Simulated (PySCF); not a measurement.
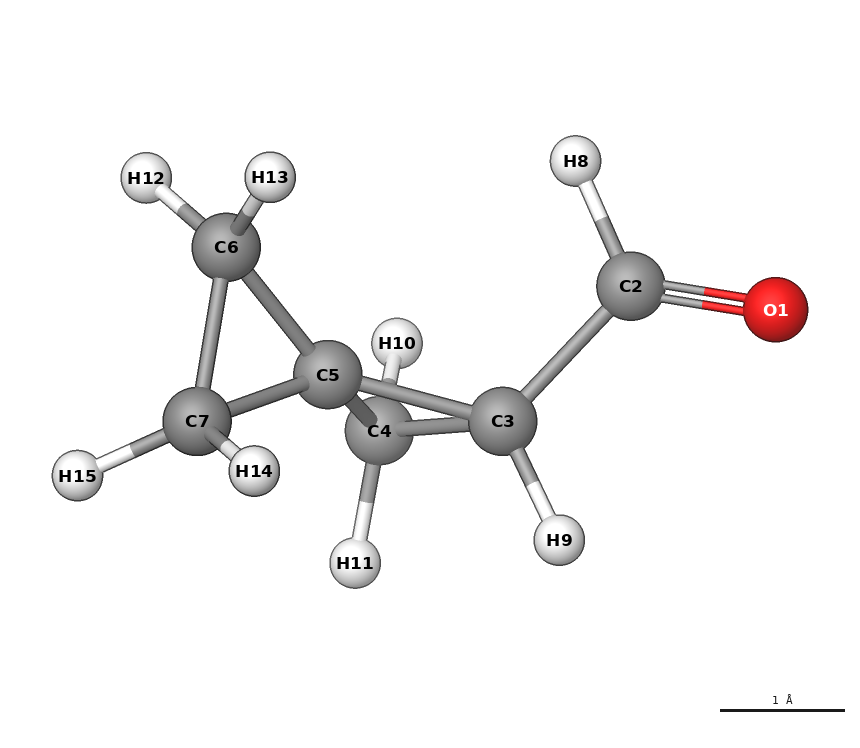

Atoms carry their numbers in the input. Geometry: a distorted geometry made from a computed GFN2-xTB structure, not a minimum.

Give these bond angles: O1–C2–H8, C3–C4–C5, C3–C4–H11, C3–C5–C6, C3–C5–C7, C4–C5–C6, C4–C5–C7, C5–C3–H9, C5–C4–H10, C5–C6–C7, C5–C6–H13, C6–C5–C7.

```
    angle  degrees
 O1–C2–H8    123.8
 C3–C4–C5     58.7
C3–C4–H11    107.4
 C3–C5–C6    139.7
 C3–C5–C7    133.1
 C4–C5–C6    141.4
 C4–C5–C7    136.1
 C5–C3–H9    127.5
C5–C4–H10    121.0
 C5–C6–C7     61.1
C5–C6–H13    122.2
 C6–C5–C7     59.2
```

Run time: the PBE0/pcSseg-1 NMR shielding run behind this (15 atoms in its input) took 28 s (wall time) on one thread of Arm Neoverse N1, with a peak memory of 0.73 GiB. The host was shared with other jobs.
